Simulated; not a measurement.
# Ge2Bi: from a guess to a relaxed structure, part 2 of 3

Aim: relax a trial structure of Ge2Bi and see where it ends.

DFT PBE, scalar-relativistic, plane waves, PAW. Earlier steps stand in the parts before.

### 3 Rough relaxation on the coarse mesh

Input file input.yaml:

```yaml
crystal:
  lattice:
    - [4.38868714, 0.0, 0.0]
    - [-2.19434357, 3.80071455, 0.0]
    - [0.0, 0.0, 15.0]
  atoms:
    - { symbol: Ge, position: [0.33333333, 0.66666667, 0.47231112] }
    - { symbol: Ge, position: [0.66666667, 0.33333333, 0.47231112] }
    - { symbol: Bi, position: [0.0, 0.0, 0.52768888] }
  periodic: [true, true, false]
basis:
  ecutwfc: 420
kpoints:
  mp_grid: { grid: [6, 6, 1] }
hamiltonian:
  xc: pbe
scf:
  occupations: { method: gaussian, width: 0.1 }
  lower_state_search: "off"
output:
  forces: true
  stress: true
  eigenvalues: true
relax:
  adjacent_minimum: "off"
  f_tol: 0.04
  max_steps: 70
  cell: { stress_2d_tol: 0.16 }
```

Command:

```
> dft run input.yaml --threads 1 --pin off --max-ram 2048MiB --backend cpu --events-out ev --progress --plain --runs-dir out
```

Log:

```text
Warning: crystal.periodic: the lattice vector that does not repeat stood 0.000° off the slab's normal, 15.000 Å along it as the deck builds it. The run solves the slab on a vector along the normal, 25.461 Å long, with every atom where it was (on the deck's vector they left 14.17 Å outside them, and the widest stretch free of ions among them is 0.83 Å). A fractional position that the run reports is one of the run's cell, which starts as this one, and not of the deck's: it goes into a deck with that cell's vectors. The slab on that cell runs as it stands in a deck that lists each atom with its symbol and moment, types crystal.periodic and leaves out crystal.checkpoint, crystal.saddle_side, crystal.structure_sha256, crystal.space_group, crystal.setting, crystal.reduce_to_primitive, crystal.supercell, crystal.defects and each atom's wyckoff. Where those keys changed the vectors of the plane, lay the indices of each lattice_plane and lattice_line anew on these rows. Along the normal they count this vector already. An outside_sphere can name other atoms there (type this run's as sites). In the order of the run's atom list the slab is: crystal.lattice: [[4.38868714, 0.0, 0.0], [-2.19434357, 3.80071455, 0.0], [0.0, -0.0, 25.4613328]]; position: [0.3333333299999999, 0.6666666699999999, 0.2782520010107248]; position: [0.6666666699999999, 0.33333333, 0.2782520010107248]; position: [0.0, 0.0, 0.31087662465179355];
Warning: RAYON_NUM_THREADS=1 ignored (pool sized by the plan → 1); use --threads N
crystal.periodic: the lattice vector that does not repeat stood 0.000° off the slab's normal, 15.000 Å along it as the deck builds it. The run solves the slab on a vector along the normal, 25.461 Å long, with every atom where it was (on the deck's vector they left 14.17 Å outside them, and the widest stretch free of ions among them is 0.83 Å). A fractional position that the run reports is one of the run's cell, which starts as this one, and not of the deck's: it goes into a deck with that cell's vectors. The slab on that cell runs as it stands in a deck that lists each atom with its symbol and moment, types crystal.periodic and leaves out crystal.checkpoint, crystal.saddle_side, crystal.structure_sha256, crystal.space_group, crystal.setting, crystal.reduce_to_primitive, crystal.supercell, crystal.defects and each atom's wyckoff. Where those keys changed the vectors of the plane, lay the indices of each lattice_plane and lattice_line anew on these rows. Along the normal they count this vector already. An outside_sphere can name other atoms there (type this run's as sites). In the order of the run's atom list the slab is: crystal.lattice: [[4.38868714, 0.0, 0.0], [-2.19434357, 3.80071455, 0.0], [0.0, -0.0, 25.4613328]]; position: [0.3333333299999999, 0.6666666699999999, 0.2782520010107248]; position: [0.6666666699999999, 0.33333333, 0.2782520010107248]; position: [0.0, 0.0, 0.31087662465179355];
Engine: dft, aarch64-unknown-linux-gnu
Pseudopotentials: kind: paw
Pseudopotential: Ge, paw, valence charge 14, recommended cutoff 420 eV (normal), Ge.paw
Pseudopotential: Bi, paw, valence charge 15, recommended cutoff 420 eV (normal), Bi.paw
Functional definition: PBE
  parameter kappa = 0.804
  parameter beta = 0.06672455060314922
  exchange = pbe_x(kappa = kappa, mu = beta*pi^2/3)
  correlation = pbe_c(beta = beta)
Crystal: 3 atoms, lattice volume = 424.699 Å³
Basis set: ecut = 420 eV, 8371 PW (Γ), exchange–correlation on 60×60×360 points (8 copies of the dense FFT grid, shifted against one another)
Bands: 26, of which v1, the nominal top of the filled ones, is band 22 counted from 1 (21 counted from 0)
Symmetry: 12 space group operations
Space group: P6mm (ITA 183), of the structure as read, at distance tolerance 7.5e-5 Å
k-points: 7 of 36
Non-local potential: Ge, projectors of the file, l = 0: 2, l = 1: 2, l = 2: 3, l = 3: 1
Non-local potential: Bi, projectors of the file, l = 0: 2, l = 1: 2, l = 2: 2, l = 3: 2
PAW form: soft (Blöchl's): semilocal exchange-correlation on the pseudo side does not see the compensation charge
PAW one-centre angular grid: Ge, 590 points (default); XC on 64 Gauss nodes
PAW one-centre angular grid: Bi, 590 points (default); XC on 64 Gauss nodes
Initial density: superposition of atomic densities (neutral atoms: chi_scale 0, normalization atom), corrected by the library's trained network
Initial wavefunctions: pseudopotential atomic-orbital guess
Functional: x = pbe(κ = 0.804, μ = 0.2195149727645171), c = pbe(β = 0.06672455060314922)
SCF iter   1: F=—  HF=-20982.640522 eV  |F-HF|=—  |Δ(HF+E_count)|=         —  Δρ=1.78e-3  dr2=6.44e-2  ethr=1.77e-3  ⟨swp⟩=10.0  Hψ=1146  notcnv=0
preconditioner: auto → LDOS  [insulator: Δε(μ)=0.137 eV  Ē_g=21.594 eV  σ=0.100 eV  W_gap=0.66  n_scr=56 (ndim 8)  ℏωp=11.8 eV  f_vac=0.797  D(μ)=3.76/eV (n_scr^D=10)  ε∞_Penn≈1.3  β→1.0]
SCF iter   2: F=—  HF=-20982.633771 eV  |F-HF|=—  |Δ(HF+E_count)|=   6.75e-3  Δρ=8.21e-4  dr2=9.41e-3  ethr=1.50e-4  ⟨swp⟩=3.7  Hψ=482  notcnv=0  defer=3
SCF iter   3: F=—  HF=-20982.633874 eV  |F-HF|=—  |Δ(HF+E_count)|=   1.03e-4  Δρ=7.09e-4  dr2=3.80e-3  ethr=2.19e-5  ⟨swp⟩=3.0  Hψ=404  notcnv=0  defer=3
SCF iter   4: F=—  HF=-20982.632768 eV  |F-HF|=—  |Δ(HF+E_count)|=   1.11e-3  Δρ=1.34e-4  dr2=4.43e-4  ethr=8.83e-6  ⟨swp⟩=3.3  Hψ=440  notcnv=0  defer=3
SCF iter   5: F=—  HF=-20982.632726 eV  |F-HF|=—  |Δ(HF+E_count)|=   4.23e-5  Δρ=8.52e-5  dr2=3.23e-5  ethr=1.03e-6  ⟨swp⟩=3.0  Hψ=425  notcnv=0  defer=3
SCF iter   6: F=—  HF=-20982.632753 eV  |F-HF|=—  |Δ(HF+E_count)|=   2.69e-5  Δρ=3.04e-5  dr2=4.96e-6  ethr=7.50e-8  ⟨swp⟩=3.3  Hψ=406  notcnv=0  defer=3
SCF iter   7: F=—  HF=-20982.632761 eV  |F-HF|=—  |Δ(HF+E_count)|=   8.23e-6  Δρ=1.05e-5  dr2=7.65e-7  ethr=1.15e-8  ⟨swp⟩=3.4  Hψ=426  notcnv=0  defer=3
SCF iter   8: F=—  HF=-20982.632762 eV  |F-HF|=—  |Δ(HF+E_count)|=   1.46e-6  Δρ=3.93e-6  dr2=1.10e-7  ethr=1.78e-9  ⟨swp⟩=3.0  Hψ=359  notcnv=0  defer=3
SCF iter   9: F=-20982.632763 eV  HF=-20982.632762 eV  |F-HF|=4.07e-8  |Δ(HF+E_count)|=   1.92e-7  Δρ=1.24e-6  dr2=1.24e-8  ethr=2.33e-10  ⟨swp⟩=16.1  Hψ=1270  notcnv=0
SCF 1 converged in 9 iterations: F = -20982.632763 eV  dr2 = 1.24e-8
relax step   1: F+E_penalty+E_count = -20982.63276253 eV  Δ(F+E_penalty+E_count) = +0.000e0 eV  max|allowed force component| = 3.803e0 eV/Å  Δτ_max = 0.0000 Å  P = +15.638 N/m  Ω = 424.699 Å³  fix = [c, alpha, beta]  reactions: c +0.000 N/m  (9 SCF iters, dr2 threshold 1.00e-7 eV, accepted)
Crystal: 3 atoms, lattice volume = 437.653 Å³
Basis set: ecut = 420 eV, 8599 PW (Γ), exchange–correlation on 60×60×360 points (8 copies of the dense FFT grid, shifted against one another)
Initial density: handed on by an earlier stage of this run
Initial wavefunctions: those handed on with the density
iter 1 solved again at ethr=5.42e-4 eV; its pass at ethr=3.10e-3 eV (dr2=2.33e-1 eV) is discarded
SCF iter   1: F=—  HF=-20983.988677 eV  |F-HF|=—  |Δ(HF+E_count)|=         —  Δρ=4.15e-3  dr2=2.36e-1  ethr=5.42e-4  ⟨swp⟩=2.0  Hψ=1192  notcnv=0
preconditioner: auto → LDOS  [insulator: Δε(μ)=0.153 eV  Ē_g=21.193 eV  σ=0.100 eV  W_gap=0.66  n_scr=56 (ndim 8)  ℏωp=11.6 eV  f_vac=0.789  D(μ)=4.88/eV (n_scr^D=10)  ε∞_Penn≈1.3  β→1.0]
SCF iter   2: F=—  HF=-20983.954670 eV  |F-HF|=—  |Δ(HF+E_count)|=   3.40e-2  Δρ=2.37e-3  dr2=8.06e-2  ethr=5.42e-4  ⟨swp⟩=2.6  Hψ=272  notcnv=0
SCF iter   3: F=—  HF=-20983.950707 eV  |F-HF|=—  |Δ(HF+E_count)|=   3.96e-3  Δρ=1.35e-3  dr2=3.91e-2  ethr=1.87e-4  ⟨swp⟩=3.0  Hψ=348  notcnv=0
SCF iter   4: F=—  HF=-20983.946678 eV  |F-HF|=—  |Δ(HF+E_count)|=   4.03e-3  Δρ=3.78e-4  dr2=2.73e-3  ethr=9.10e-5  ⟨swp⟩=2.4  Hψ=270  notcnv=0
SCF iter   5: F=—  HF=-20983.946541 eV  |F-HF|=—  |Δ(HF+E_count)|=   1.36e-4  Δρ=1.18e-4  dr2=4.91e-4  ethr=6.36e-6  ⟨swp⟩=2.6  Hψ=299  notcnv=0
SCF iter   6: F=—  HF=-20983.946510 eV  |F-HF|=—  |Δ(HF+E_count)|=   3.13e-5  Δρ=5.00e-5  dr2=6.80e-5  ethr=1.14e-6  ⟨swp⟩=3.3  Hψ=264  notcnv=0
SCF iter   7: F=—  HF=-20983.946530 eV  |F-HF|=—  |Δ(HF+E_count)|=   2.04e-5  Δρ=1.74e-5  dr2=6.04e-6  ethr=1.58e-7  ⟨swp⟩=2.7  Hψ=251  notcnv=0
SCF iter   8: F=—  HF=-20983.946534 eV  |F-HF|=—  |Δ(HF+E_count)|=   3.87e-6  Δρ=8.85e-6  dr2=8.57e-7  ethr=1.41e-8  ⟨swp⟩=3.1  Hψ=320  notcnv=0
SCF iter   9: F=-20983.946534 eV  HF=-20983.946534 eV  |F-HF|=3.65e-8  |Δ(HF+E_count)|=   7.92e-8  Δρ=2.96e-6  dr2=5.52e-8  ethr=6.98e-10  ⟨swp⟩=14.9  Hψ=1240  notcnv=0
SCF 2 converged in 9 iterations: F = -20983.946534 eV  dr2 = 5.52e-8
relax step   2: F+E_penalty+E_count = -20983.94653445 eV  Δ(F+E_penalty+E_count) = -1.314e0 eV  max|allowed force component| = 2.807e0 eV/Å  Δτ_max = 0.1912 Å  P = +8.343 N/m  Ω = 437.653 Å³  energy of the carried Pulay correction = -5.714e-4 eV  fix = [c, alpha, beta]  reactions: c +0.000 N/m  (9 SCF iters, dr2 threshold 3.00e-7 eV, accepted)
Crystal: 3 atoms, lattice volume = 443.583 Å³
Basis set: ecut = 420 eV, 8683 PW (Γ), exchange–correlation on 60×60×360 points (8 copies of the dense FFT grid, shifted against one another)
iter 1 solved again at ethr=1.31e-4 eV; its pass at ethr=3.10e-3 eV (dr2=5.63e-2 eV) is discarded
SCF iter   1: F=—  HF=-20984.718187 eV  |F-HF|=—  |Δ(HF+E_count)|=         —  Δρ=2.89e-3  dr2=5.65e-2  ethr=1.31e-4  ⟨swp⟩=2.6  Hψ=1239  notcnv=0
preconditioner: auto → LDOS  [metal: Δε(μ)=0.056 eV  Ē_g=7.999 eV  σ=0.100 eV  W_gap=0.31  n_scr=56 (ndim 8)  ℏωp=6.4 eV  f_vac=0.776  D(μ)=5.78/eV (n_scr^D=12)  β→1.0]
SCF iter   2: F=—  HF=-20984.706409 eV  |F-HF|=—  |Δ(HF+E_count)|=   1.18e-2  Δρ=1.47e-3  dr2=4.50e-2  ethr=1.31e-4  ⟨swp⟩=3.6  Hψ=424  notcnv=0
SCF iter   3: F=—  HF=-20984.705021 eV  |F-HF|=—  |Δ(HF+E_count)|=   1.39e-3  Δρ=6.27e-4  dr2=7.56e-3  ethr=1.05e-4  ⟨swp⟩=2.6  Hψ=280  notcnv=0
SCF iter   4: F=—  HF=-20984.704440 eV  |F-HF|=—  |Δ(HF+E_count)|=   5.80e-4  Δρ=3.70e-4  dr2=3.35e-3  ethr=1.76e-5  ⟨swp⟩=3.0  Hψ=336  notcnv=0
SCF iter   5: F=—  HF=-20984.704163 eV  |F-HF|=—  |Δ(HF+E_count)|=   2.77e-4  Δρ=1.36e-4  dr2=1.31e-4  ethr=7.79e-6  ⟨swp⟩=2.3  Hψ=294  notcnv=0
SCF iter   6: F=—  HF=-20984.704164 eV  |F-HF|=—  |Δ(HF+E_count)|=   1.32e-6  Δρ=5.77e-5  dr2=1.51e-5  ethr=3.06e-7  ⟨swp⟩=2.7  Hψ=341  notcnv=0
SCF iter   7: F=—  HF=-20984.704195 eV  |F-HF|=—  |Δ(HF+E_count)|=   3.06e-5  Δρ=1.80e-5  dr2=9.71e-7  ethr=3.51e-8  ⟨swp⟩=3.1  Hψ=333  notcnv=0
SCF iter   8: F=-20984.704198 eV  HF=-20984.704198 eV  |F-HF|=6.61e-7  |Δ(HF+E_count)|=   3.02e-6  Δρ=7.77e-6  dr2=1.63e-7  ethr=6.98e-10  ⟨swp⟩=13.6  Hψ=1215  notcnv=0
SCF 3 converged in 8 iterations: F = -20984.704198 eV  dr2 = 1.63e-7
relax step   3: F+E_penalty+E_count = -20984.70419849 eV  Δ(F+E_penalty+E_count) = -7.577e-1 eV  max|allowed force component| = 1.579e0 eV/Å  Δτ_max = 0.1950 Å  P = +3.678 N/m  Ω = 443.583 Å³  energy of the carried Pulay correction = -8.273e-4 eV  fix = [c, alpha, beta]  reactions: c +0.000 N/m  (8 SCF iters, dr2 threshold 3.00e-7 eV, accepted)
[... 13 lines left out ...]
relax step   4: F+E_penalty+E_count = -20984.94331361 eV  Δ(F+E_penalty+E_count) = -2.391e-1 eV  max|allowed force component| = 1.856e-2 eV/Å  Δτ_max = 0.1975 Å  P = +0.957 N/m  Ω = 445.751 Å³  energy of the carried Pulay correction = -9.200e-4 eV  fix = [c, alpha, beta]  reactions: c +0.000 N/m  (8 SCF iters, dr2 threshold 3.00e-7 eV, accepted)
[... 10 lines left out ...]
relax step   5: F+E_penalty+E_count = -20984.95033572 eV  Δ(F+E_penalty+E_count) = -7.022e-3 eV  max|allowed force component| = 2.667e-3 eV/Å  Δτ_max = 0.0050 Å  P = +0.792 N/m  Ω = 449.123 Å³  energy of the carried Pulay correction = -1.063e-3 eV  fix = [c, alpha, beta]  reactions: c +0.000 N/m  (5 SCF iters, dr2 threshold 3.00e-7 eV, accepted)
[... 12 lines left out ...]
relax step   6: F+E_penalty+E_count = -20984.96793034 eV  Δ(F+E_penalty+E_count) = -1.759e-2 eV  max|allowed force component| = 1.135e-2 eV/Å  Δτ_max = 0.0465 Å  P = -0.104 N/m  Ω = 469.700 Å³  energy of the carried Pulay correction = -1.914e-3 eV  fix = [c, alpha, beta]  reactions: c -0.000 N/m  (7 SCF iters, dr2 threshold 3.00e-7 eV, accepted)
Basis set: ecut = 420 eV, 9259 PW (Γ), exchange–correlation on 64×64×360 points (8 copies of the dense FFT grid, shifted against one another)
Initial wavefunctions: pseudopotential atomic-orbital guess (no wavefunctions were taken with the density)
iter 1 solved again at ethr=1.60e-6 eV; its pass at ethr=3.10e-3 eV (dr2=6.89e-4 eV) is discarded
SCF iter   1: F=—  HF=-20984.913064 eV  |F-HF|=—  |Δ(HF+E_count)|=         —  Δρ=7.78e-4  dr2=1.93e-4  ethr=1.60e-6  ⟨swp⟩=5.1  Hψ=1647  notcnv=0
preconditioner: auto → LDOS  [insulator: Δε(μ)=0.132 eV  Ē_g=7.502 eV  σ=0.100 eV  W_gap=0.61  n_scr=56 (ndim 8)  ℏωp=6.2 eV  f_vac=0.768  D(μ)=4.35/eV (n_scr^D=10)  ε∞_Penn≈1.7  β→1.0]
SCF iter   2: F=—  HF=-20984.969602 eV  |F-HF|=—  |Δ(HF+E_count)|=   5.65e-2  Δρ=4.99e-5  dr2=5.58e-5  ethr=4.49e-7  ⟨swp⟩=3.4  Hψ=298  notcnv=0
SCF iter   3: F=—  HF=-20984.969289 eV  |F-HF|=—  |Δ(HF+E_count)|=   3.13e-4  Δρ=3.67e-5  dr2=1.60e-5  ethr=1.30e-7  ⟨swp⟩=2.0  Hψ=223  notcnv=0
SCF iter   4: F=—  HF=-20984.969593 eV  |F-HF|=—  |Δ(HF+E_count)|=   3.03e-4  Δρ=1.44e-5  dr2=3.30e-6  ethr=3.72e-8  ⟨swp⟩=2.6  Hψ=222  notcnv=0
SCF iter   5: F=—  HF=-20984.969677 eV  |F-HF|=—  |Δ(HF+E_count)|=   8.47e-5  Δρ=2.53e-6  dr2=1.34e-7  ethr=7.68e-9  ⟨swp⟩=2.7  Hψ=245  notcnv=0
SCF iter   6: F=—  HF=-20984.969678 eV  |F-HF|=—  |Δ(HF+E_count)|=   1.10e-6  Δρ=1.61e-6  dr2=5.41e-8  ethr=3.12e-10  ⟨swp⟩=3.7  Hψ=412  notcnv=0
SCF iter   7: F=—  HF=-20984.969678 eV  |F-HF|=—  |Δ(HF+E_count)|=   3.74e-8  Δρ=6.20e-7  dr2=5.10e-9  ethr=1.26e-10  ⟨swp⟩=2.0  Hψ=332  notcnv=0
SCF iter   8: F=—  HF=-20984.969678 eV  |F-HF|=—  |Δ(HF+E_count)|=   6.57e-8  Δρ=2.49e-7  dr2=4.01e-10  ethr=1.19e-11  ⟨swp⟩=3.3  Hψ=412  notcnv=0
SCF iter   9: F=-20984.969678 eV  HF=-20984.969678 eV  |F-HF|=6.84e-9  |Δ(HF+E_count)|=   4.74e-9  Δρ=9.78e-8  dr2=1.17e-10  ethr=1.00e-12  ⟨swp⟩=9.4  Hψ=992  notcnv=0
SCF 7 converged in 9 iterations: F = -20984.969678 eV  dr2 = 1.17e-10
relax step   7: F+E_penalty+E_count = -20984.96967835 eV  Δ(F+E_penalty+E_count) = -1.748e-3 eV  max|allowed force component| = 1.165e-2 eV/Å  Δτ_max = 0.0000 Å  P = -0.095 N/m  Ω = 469.700 Å³  fix = [c, alpha, beta]  reactions: c -0.000 N/m  stress off target by 9.47e-2 N/m on what of the cell is left free  SCF on the basis re-selected at this cell (its energy is not comparable with the rows above)  (9 SCF iters)
basis re-selected at this cell: Δ(F+E_penalty+E_count) = -1.748e-3 eV, ΔP = +0.010 N/m vs the last step (what re-selecting the basis moved, of the pressure what is left beyond the Pulay correction that the steps carried, after the strain that the cell walked since its last selection, with what the two solves' SCF thresholds leave and, on support functions, any second-order correction that the steps lacked; it is no measure of the basis error at this ecutwfc). The dense FFT grid was sized anew with the basis: this SCF ran on 32×32×180 points, the steps before it on 30×30×180, so part of this shift can come from that change (see relax.cell in the input reference). This SCF's stress stands 9.47e-2 N/m from its target on what of the cell is left free (relax.cell.stress_2d_tol is 1.60e-1 N/m) and its largest allowed force component is 1.17e-2 eV/Å (relax.f_tol is 4.00e-2 eV/Å): within both
SCF converged after 9 iterations
Free energy (F): -20984.969678 eV
Harris-Foulkes:  -20984.969678 eV  (|F-HF|=6.84e-9)
Internal energy: -20984.947433 eV  (E = F + TS)
E sigma→0 (E₀):  -20984.958556 eV
Entropy (-TS):   -0.022245 eV (-7.415 meV/atom)
Fermi energy:    -4.206269 eV
--- Per-component energies (eV) ---
  E_band       = -971.222287
  E_kinetic    = 520.545315
  E_local      = -54573.313483  (includes V_loc(G=0)·N_el)
  E_nonlocal   = 1389.486543
  E_hartree    = 26430.054918
  E_xc         = -300.468413
  E_vxc        = -270.356124  (∫ρ·V_xc dr)
  E_paw        = -14695.068026  (= ΣΔE_a)
  E_vpaw       = -897.694609  (= ΣTr[D̂ρ^β])
  E_aug_tail   = 0.000183  (compensation charges beyond the density's cutoff)
  E_ewald      = 20243.815530
  E_smearing   = -0.022245  (= −TS)
  E_closure    = 0.000000  (closes the sum)
  Σ components = -20984.969678   (vs F -20984.969678, Δ=0.00e0)
--- Forces (eV/Å), atoms counted from 1 ---
  atom   1  Ge     0.00000000    -0.00000000     0.00582705
  atom   2  Ge     0.00000000     0.00000000     0.00582705
  atom   3  Bi     0.00000000     0.00000000    -0.01165498
  max |Σ_I F_I| component: 8.83e-7 eV/Å
--- 2D stress c σ (N/m, compression-positive) ---
       -0.094707      -0.000000      -0.000000
       -0.000000      -0.094707      -0.000000
       -0.000000      -0.000000      -0.000000
  P = ½ c Tr σ = -0.0947 N/m
--- Band table (eV; the first three rows and the last of 7) ---
  k-point 0: bands = ["-28.9669", "-28.9352", "-28.9352", "-28.9317", "-28.9317", "-28.8774", "-28.8774", "-28.8638", "-28.8629", "-28.8629", "-27.0727", "-27.0727", "-26.9875", "-26.9875", "-26.9567", "-16.5678", "-12.8193", "-8.0966", "-6.0285", "-6.0285", "-5.7085", "-5.0989", "-5.0989", "-4.3325", "-1.0025", "-0.5673"]
  k-point 1: bands = ["-28.9677", "-28.9467", "-28.9443", "-28.9364", "-28.9321", "-28.8794", "-28.8751", "-28.8649", "-28.8484", "-28.8477", "-27.0733", "-27.0707", "-26.9896", "-26.9881", "-26.9555", "-16.3378", "-12.8624", "-9.3946", "-6.8533", "-6.5661", "-5.4620", "-4.2972", "-4.0518", "-2.8076", "-1.7131", "-0.9152"]
  k-point 2: bands = ["-28.9758", "-28.9670", "-28.9536", "-28.9388", "-28.9252", "-28.8859", "-28.8723", "-28.8677", "-28.8268", "-28.8253", "-27.0747", "-27.0667", "-26.9936", "-26.9892", "-26.9532", "-15.6978", "-13.1881", "-10.9043", "-7.5937", "-6.8910", "-5.4697", "-3.4198", "-3.0636", "-2.4112", "-1.6887", "0.1354"]
  k-point 6: bands = ["-28.9972", "-28.9590", "-28.9590", "-28.9425", "-28.9058", "-28.9058", "-28.8676", "-28.8524", "-28.8524", "-28.7933", "-27.0698", "-27.0698", "-26.9932", "-26.9932", "-26.9516", "-14.8749", "-12.9527", "-12.9527", "-7.7331", "-6.0788", "-6.0788", "-2.9129", "-2.5333", "-2.5333", "-0.8442", "-0.8442"]
--- Relaxed structure (6 steps of the walk, 6 accepted, 1 SCFs on fresh bases) ---
  F+E_penalty+E_count = -20984.96967835 eV   max|allowed force component| = 1.165e-2 eV/Å   (the final SCF, on the basis selected at the relaxed cell)
  cell:  # Å, volume = 469.7004 Å³
    - [4.615349270064666, -4.194091953536184e-18, -9.759134218081798e-81]
    - [-2.307674635032333, 3.997009715213966, 1.2368492092189006e-81]
    - [-5.6618427407025844e-80, -2.4402898847890603e-80, 25.4613328]
  atoms:
    - { symbol: Ge, position: [0.33333333333333326, 0.6666666666666666, 0.26780057328972084] }
    - { symbol: Ge, position: [0.6666666666666666, 0.3333333333333333, 0.26780057328972084] }
    - { symbol: Bi, position: [-2.2439393173625423e-18, 2.0578802724866882e-33, 0.3317794800938015] }
```

Run time: 69 s. Hardware: 1 thread of Arm Neoverse V1, shared host; peak memory 0.54 GiB.

Step by step:

```csv
step,energy from step 1 (eV/cell),largest force component (eV/Å),area (Å²)
1,0.0000,3.8029,16.680
2,-1.3138,2.8072,17.189
3,-2.0714,1.5786,17.422
4,-2.3106,0.0186,17.507
5,-2.3176,0.0027,17.639
6,-2.3352,0.0114,18.448
7,-2.3369,0.0117,18.448
```

Step 1 is the start. The plane-wave basis is chosen anew at step 7, where the geometry repeats and the energy can jump. The program itself set the box along c to 25.5 Å, to cut off the images.

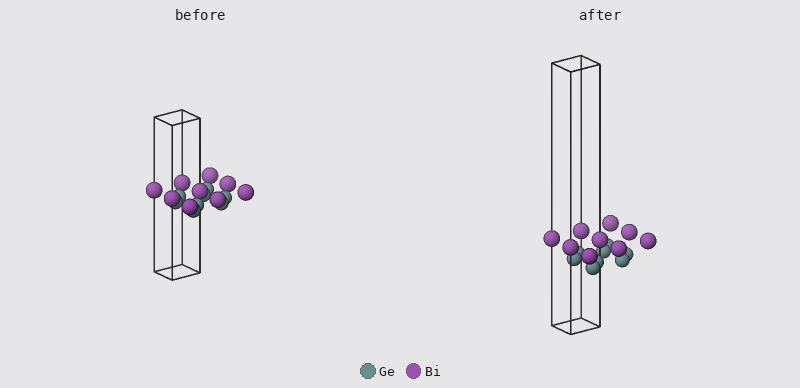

The sheet before (left) and after (right) the relaxation, at one scale.

```csv
,before,after
a (Å),4.389,4.615
b (Å),4.389,4.615
γ (°),120.0,120.0
area (Å²/atom),5.56,6.15
thickness between outermost nuclei (Å),0.83,1.63
shortest distance (Å),2.534,2.665
layer group,p6mm (No. 77),p6mm (No. 77)
```

(Continued in part 3 of 3.)
